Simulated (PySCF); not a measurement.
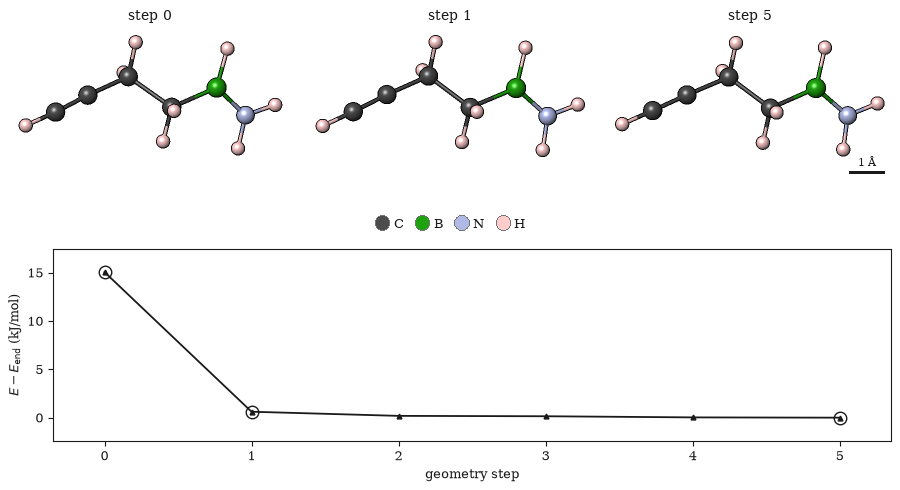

Frames of a relaxation of C4H8BN, marked on the history of the run. A ball-and-stick model, seen from a free direction.

The start comes from GFN2-xTB. Its atoms were then displaced at random by about 0.01 Å.

Method: PBE0-D3(BJ)/def2-SVP geometry optimisation, gas phase in PySCF 2.14.0, density-fitted response routines. 

What happens along the run?

The energy falls by 15.1 kJ/mol in 5 geometry steps. An H atom moves most after the best rigid fit: 0.16 Å. Largest moves by element: H 0.16 Å, C 0.10 Å, N 0.07 Å, B 0.05 Å. Some distances before and after: C–C 1.574 → 1.535 Å, C–C 1.183 → 1.212 Å, B–C 1.553 → 1.579 Å, C–H 1.049 → 1.074 Å. Bond angles that change, for instance: B–C–H 111.1° → 106.9°, C–C–H 106.3° → 109.8°, C–C–H 176.2° → 179.3°. From step 0 to 1: an H atom moves most (0.16 Å), energy −14.4 kJ/mol. From step 1 to 5: an H atom moves most (0.06 Å), energy −0.61 kJ/mol.

Run time: the PBE0-D3(BJ)/def2-SVP geometry optimisation behind this (14 atoms in its input) took 29 s on one thread of Arm Neoverse V2, with a peak memory of 0.51 GiB. The host was shared with other jobs.
